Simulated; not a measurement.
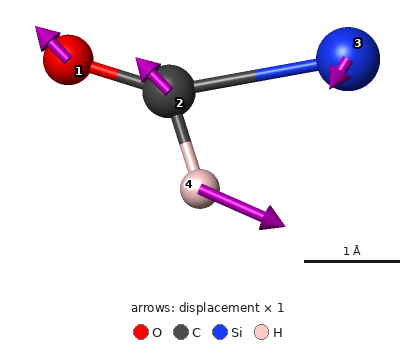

This is a relaxation of CHOSi (charge +1). The starting structure is drawn; purple arrows show the displacements, at their true length. The two geometries are superimposed by the best rigid fit.

Style: ball-and-stick. Shown face on.

The run was meant to prepare an end point of a later path (hydrogen shift) calculation, from a guessed geometry; whether the relaxed structure still is that end point isn't judged here.

All numbers below come from an electronic-structure code, UKS PBE0-D4/def2-SVP.

Input file:
```yaml
crystal:
  periodic: [false, false, false]
  atoms:
    - { symbol: O, position_ang: [-0.60534, 0.01158, 1.81245] }
    - { symbol: C, position_ang: [-0.28643, -0.07275, 0.74069] }
    - { symbol: Si, position_ang: [0.58013, 0.60283, -0.83397] }
    - { symbol: H, position_ang: [-0.48698, -0.92012, 0.08507] }
total_charge: 1
magnetization:
  spin_polarized: true
basis:
  gaussian: { orbitals: def2-SVP }
hamiltonian:
  xc: pbe0
  dispersion: d4
relax:
  f_tol: 0.02
  max_steps: 50
```

Launched with:
```bash
dft run input.yaml --threads 1 --pin off --max-ram 2048MiB --backend cpu --events-out ev --progress --plain --runs-dir out
```

Question: What did the optimiser do to the structure, and how much energy did it gain?

Answer: Over 17 accepted moves (18 points after the start) the energy falls by 157.5 kJ/mol. Largest force component: 6 eV/Å at the start, 0.00039 eV/Å at the end. The line search rejected the trial step at point 6 of the run, counted from 0. The largest move after the best rigid fit is that of H4, 1.00 Å. By element the largest moves are H 1.00 Å, C 0.51 Å, O 0.51 Å, Si 0.38 Å. Near-neighbour distances that change, for instance: C2–H4 1.090 → 2.422 Å, Si3–H4 2.074 → 1.524 Å, C2–Si3 1.920 → 2.084 Å. New bonds form: Si3–H4 (2.07 → 1.52 Å). Bonds break: C2–H4 (1.09 → 2.42 Å). Bond angles that change, for instance: O1–C2–Si3 152.3° → 172.3°.

Cost: the PBE0-D4/def2-SVP relaxation behind this (4 atoms in its input) took 48 s (wall time) on one thread of Arm Neoverse V1, with a peak memory of 0.13 GiB. The host was shared, so the time is rough. The program was a development build.
